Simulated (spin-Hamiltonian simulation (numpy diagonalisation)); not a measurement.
# Cu²⁺: resonance fields against angle

Each point is a computed resonance of Cu²⁺ in a compressed octahedron at 9.5 GHz for one direction of the field in the zy plane. Spin S = 1/2; g = 2.2034, 2.2173 and 2.0053 along x, y and z; A(⁶³Cu) = −142, −93.0 and 331 MHz along x, y and z.

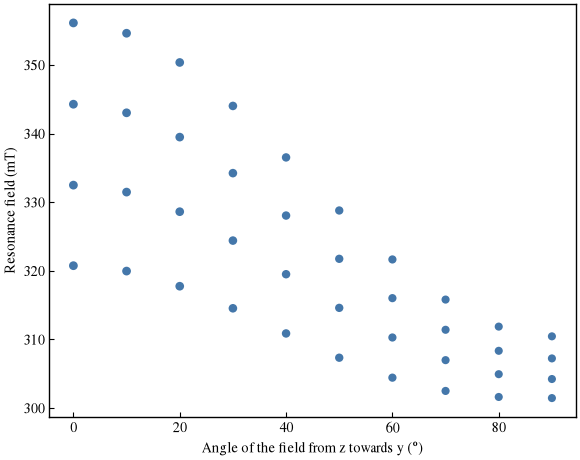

The ⁶³Cu nucleus, with spin 3/2, splits the resonance into four. With the field along z the lines run from 320.7 to 356.1 mT, so |A| = g μ_B ΔB/h = 331 MHz for a mean step of 11.79 mT. With the field along y the lines run from 301.4 to 310.4 mT, so |A| = g μ_B ΔB/h = 93.1 MHz for a mean step of 3.00 mT.
